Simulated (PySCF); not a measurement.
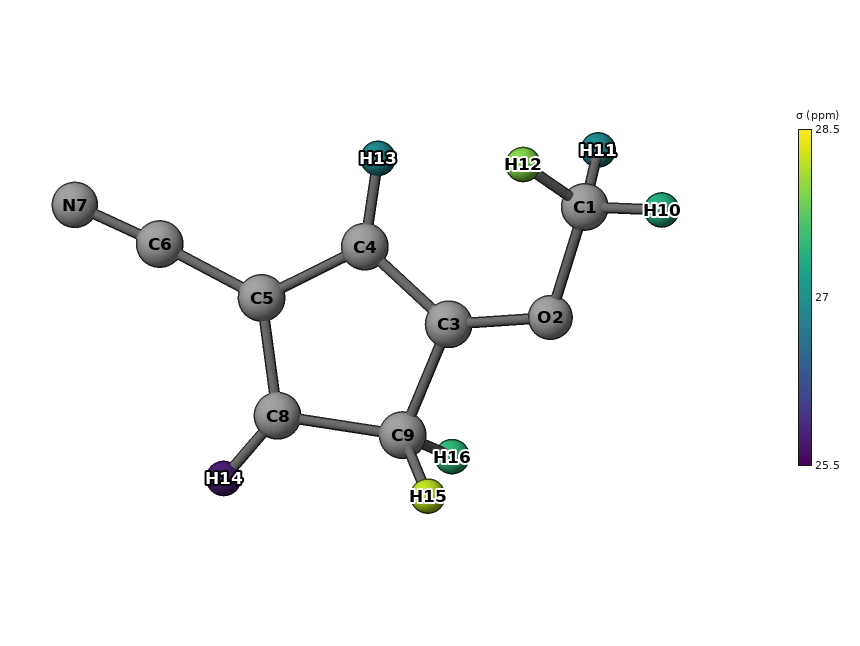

Atoms are coloured by their isotropic NMR shieldings (H only, the others grey). Geometry: a frame of a GFN2-xTB molecular-dynamics simulation, not a minimum. Level of theory: GIAO PBE0/pcSseg-1 NMR shielding, non-relativistic, gas phase (PySCF 2.14.0).

Give the isotropic NMR shieldings of the H atoms atom by atom.

```tsv
atom	σ (ppm)
H10	27.38
H11	26.92
H12	27.94
H13	26.88
H14	25.78
H15	28.19
H16	27.48
```

Cost: the PBE0/pcSseg-1 NMR shielding run behind this (16 atoms in its input) took 69 s on one thread (processor not recorded).
